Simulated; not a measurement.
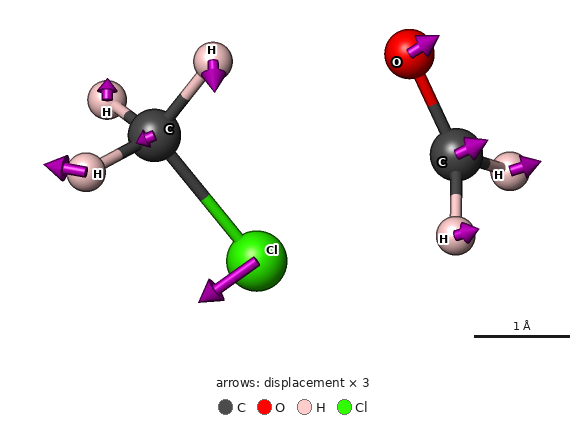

This is a relaxation of C₂H₅ClO (coarse preliminary run). The starting structure is drawn; purple arrows show the displacements, magnified 3 times. The two geometries are superimposed by the best rigid fit.

A ball-and-stick model, seen at a tilt.

Method: RKS PBE-D4/def2-SVP. Set-up: force threshold 0.03 eV/Å; at most 250 steps.

> What happened in the run?

The optimiser took 7 steps. The Cl atom moves most after the best rigid fit: 0.26 Å. Largest moves by element: Cl 0.26 Å, H 0.16 Å, C 0.13 Å, O 0.13 Å. Some distances before and after: C–Cl 2.652 → 3.027 Å, C–H 1.101 → 1.130 Å, C–Cl 1.771 → 1.795 Å, C–H 1.086 → 1.105 Å.

Run time: the run behind this (9 atoms in its input) took 3.5 s on 4 threads (processor not recorded). The program was a development build.
